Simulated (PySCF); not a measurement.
**One shape, several levels: AlH3Cl− (SMILES [H][Al-]([H])([H])[Cl])**

Wanted: a comparison of 4 runs (M06-2X/STO-3G, PBE0/STO-3G, UMP2/STO-3G, UCCSD(T)/STO-3G) of AlH3Cl−. The job is set up through a Python script.

Program for the calculation: PySCF 2.14.0.

5 further runs of the same task are left out: 5 set aside as unsound or not needed.

### 1 The system as given

AlH3Cl− has 5 atoms, charge -1, and is taken as a singlet. SMILES: `[H][Al-]([H])([H])[Cl]`. The Al1–Cl2 distance was set to 5.869 Å, away from the relaxed value. At this shape a bond of the SMILES string is far longer than usual.

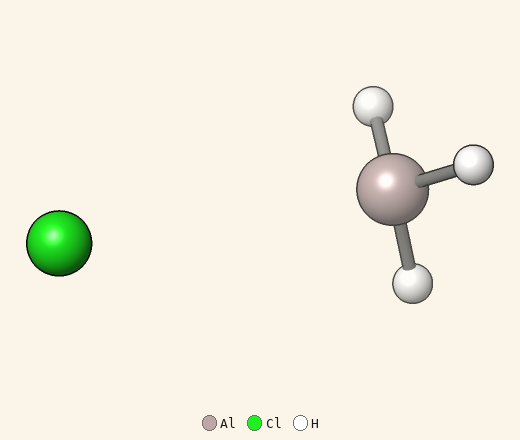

Viewed from a chosen angle; aluminium light grey, chlorine green, hydrogen white.

### 2 A single-point energy at M06-2X/STO-3G (run 1)

File calc.py:

```python
from pyscf import gto, dft

mol = gto.Mole()
mol.atom = [
    ('Al', (-0.031790, 0.034224, -3.907077)),
    ('Cl', (0.013850, -0.018360, 1.961810)),
    ('H', (1.502760, 0.045484, -4.389857)),
    ('H', (-0.804730, 1.368194, -4.363307)),
    ('H', (-0.797450, -1.294326, -4.393027)),
]
mol.verbose = 4
mol.basis = 'sto-3g'
mol.max_memory = 1860
mol.charge = -1
mol.build()

calc0 = dft.RKS(mol, xc='m06-2x')
calc0.conv_tol = 1e-10
calc0.grids.level = 5
calc0.kernel()
if not calc0.converged:
    calc0 = calc0.newton().run(calc0.mo_coeff, calc0.mo_occ)

e_tot = calc0.e_tot
print(f'total energy: {e_tot:.8f} hartree')
```

Started as:

```console
$ OMP_NUM_THREADS=1 python calc.py
```

Standard output:

```text
PySCF version 2.14.0

[... 72 lines left out ...]
converged SCF energy = -696.362229069588
total energy: -696.36222907 hartree
```

Run time: 2.5 s. Hardware: 1 thread of Intel Xeon 6975P-C (Granite Rapids), shared host; peak memory 0.21 GiB.

### 3 A single-point energy at PBE0/STO-3G (run 2)

File start.xyz:

```xyz
5
AlClH3
Al    -0.031790     0.034224    -3.907077
Cl     0.013850    -0.018360     1.961810
H      1.502760     0.045484    -4.389857
H     -0.804730     1.368194    -4.363307
H     -0.797450    -1.294326    -4.393027
```

File input.py:

```python
from pyscf import gto, dft

system = gto.M(
    atom='start.xyz',
    charge=-1,
    basis='sto-3g',
    verbose=4,
    max_memory=1860,
)

mf = dft.RKS(system)
mf.xc = 'pbe0'
mf.conv_tol = 1e-10
mf.grids.level = 5
mf.kernel()
if not mf.converged:
    mf = mf.newton().run(mf.mo_coeff, mf.mo_occ)

energy = mf.e_tot
print('E = %.10f Eh' % energy)
```

Started as:

```console
$ OMP_NUM_THREADS=1 python input.py
```

Standard output:

```text
PySCF version 2.14.0

[... 53 lines left out ...]
WARN: HOMO 0.192360713306952 == LUMO 0.192360769128078
[... 5 lines left out ...]
WARN: HOMO 0.185227159439472 == LUMO 0.185900153131002
[... 3 lines left out ...]
WARN: HOMO 0.238399031037457 == LUMO 0.239174986964128
[... 5 lines left out ...]
WARN: HOMO 0.284184356339746 == LUMO 0.284935962545126
[... 9 lines left out ...]
WARN: HOMO 0.213827678411019 == LUMO 0.214631372879554
[... 23 lines left out ...]
converged SCF energy = -696.086737229362
E = -696.0867372294 Eh
```

Run time: 7.2 s. Hardware: 1 thread of Intel Xeon 6975P-C (Granite Rapids), shared host; peak memory 0.2 GiB.

Run 3 isn't shown in full; the table further down has it.

### 4 A single-point energy at UCCSD(T)/STO-3G (run 4)

File input.py:

```python
from pyscf import gto, cc

mol = gto.M(
    atom=[
    ('Al', (-0.031790, 0.034224, -3.907077)),
    ('Cl', (0.013850, -0.018360, 1.961810)),
    ('H', (1.502760, 0.045484, -4.389857)),
    ('H', (-0.804730, 1.368194, -4.363307)),
    ('H', (-0.797450, -1.294326, -4.393027)),
],
    max_memory=1860,
    charge=-1,
    basis='sto-3g',
    verbose=4,
    spin=0,
)

calc0 = mol.UHF()
calc0.conv_tol = 1e-10
calc0.kernel()
if not calc0.converged:
    calc0 = calc0.newton().run(calc0.mo_coeff, calc0.mo_occ)
for _ in range(3):
    mo, _, stable, _ = calc0.stability(return_status=True)
    if stable:
        break
    calc0.kernel(calc0.make_rdm1(mo, calc0.mo_occ))

mycc = cc.CCSD(calc0, frozen=10)
mycc.kernel()
e_t = mycc.ccsd_t()
e_tot = mycc.e_tot + e_t
print('E(%s) = %.9f' % ('CCSD(T)', e_tot))
```

Started as:

```console
$ OMP_NUM_THREADS=1 python input.py
```

Standard output:

```text
PySCF version 2.14.0

[... 81 lines left out ...]
converged SCF energy = -695.168793287941  <S^2> = 1.4210855e-13  2S+1 = 1
[... 14 lines left out ...]
Init t2, MP2 energy = -0.0378892503301516
[... 12 lines left out ...]
UCCSD converged
[... 2 lines left out ...]
E(CCSD(T)) = -695.226856475
```

Wall time 0.54 s (1 thread of Intel Xeon 6975P-C (Granite Rapids), shared host); peak memory 0.12 GiB.

### 5 Overview of the runs

```tsv
run	level	integration grid	frozen core orbitals	energy (Eh)	HOMO energy (eV)	LUMO energy (eV)	HOMO–LUMO gap (eV)	wall time
1	M06-2X/STO-3G	5	–	-696.362229	3.88	5.61	1.73	2.5 s
2	PBE0/STO-3G	5	–	-696.086737	4.55	5.23	0.68	7.2 s
3	UMP2/STO-3G	–	10	-695.206683	1.37	9.04	7.67	0.48 s
4	UCCSD(T)/STO-3G	–	10	-695.226856	1.37	9.04	7.67	0.54 s
```

### 6 Outcome

```
                                                    quantity          value
                                         run 4: total energy  -695.22686 Eh
                  run 4: HOMO energy (Hartree–Fock orbitals)        1.37 eV
                  run 4: LUMO energy (Hartree–Fock orbitals)        9.04 eV
run 4: HOMO–LUMO gap (to an unbound level, set by the basis)        7.67 eV
         run 4: correlation energy (10 core orbitals frozen)      -58.1 mEh
                                       run 4: (T) correction      -0.46 mEh
                                        run 4: T1 diagnostic          0.007
```

**Reading.** Totals of different functionals can't be ranked against each other. In runs 1, 2, 3, 4 the HOMO lies above zero, so the outermost electron may be held by the basis alone. In runs 1, 2, 3, 4 the basis is minimal, so the values are rough. All runs together took 11 s, the longest 7.2 s.
